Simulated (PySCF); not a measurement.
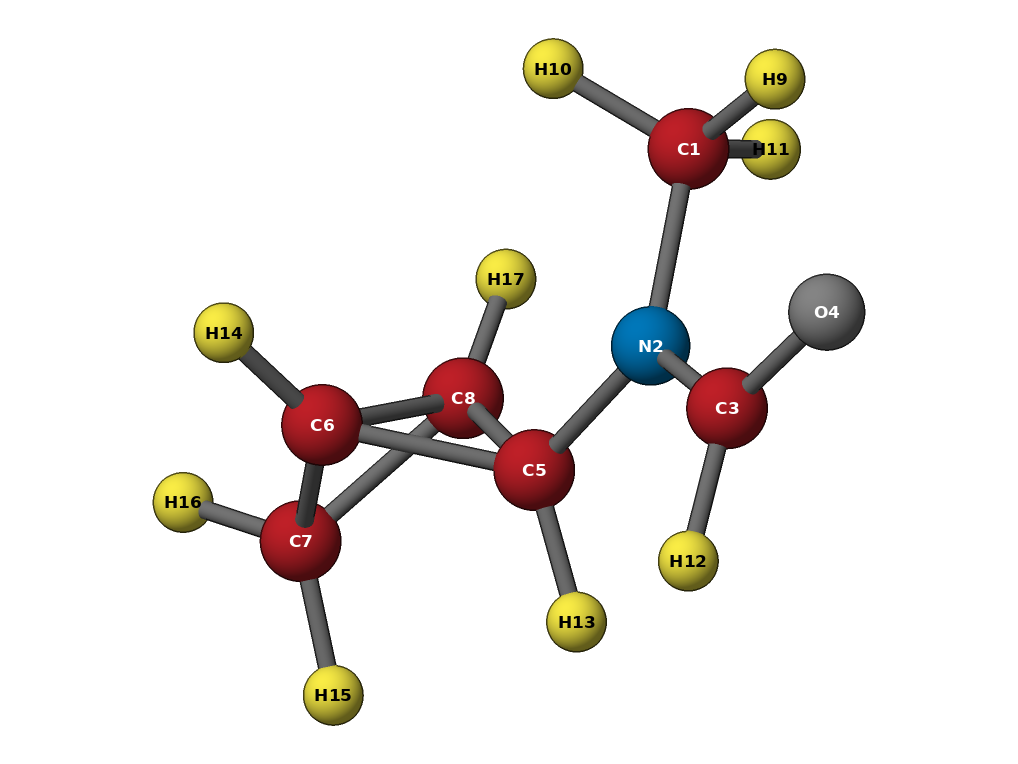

The questions are on isotropic NMR shieldings of the H atoms. Geometry: an image of a reaction path computed with GFN2-xTB, not a minimum. Method: GIAO PBE0/pcSseg-1 NMR shielding, non-relativistic, gas phase (PySCF 2.14.0).

Give the isotropic NMR shieldings of the H atoms atom by atom.

| atom | σ (ppm) |
| --- | --- |
| H9 | 27.27 |
| H10 | 29.57 |
| H11 | 29.66 |
| H12 | 23.47 |
| H13 | 29.53 |
| H14 | 30.01 |
| H15 | 31.63 |
| H16 | 30.59 |
| H17 | 29.56 |

Run time: the PBE0/pcSseg-1 NMR shielding run behind this (17 atoms in its input) took 38 s of wall time on one thread of Arm Neoverse N1, with a peak memory of 0.85 GiB. The host was shared with other jobs, which can slow a run.
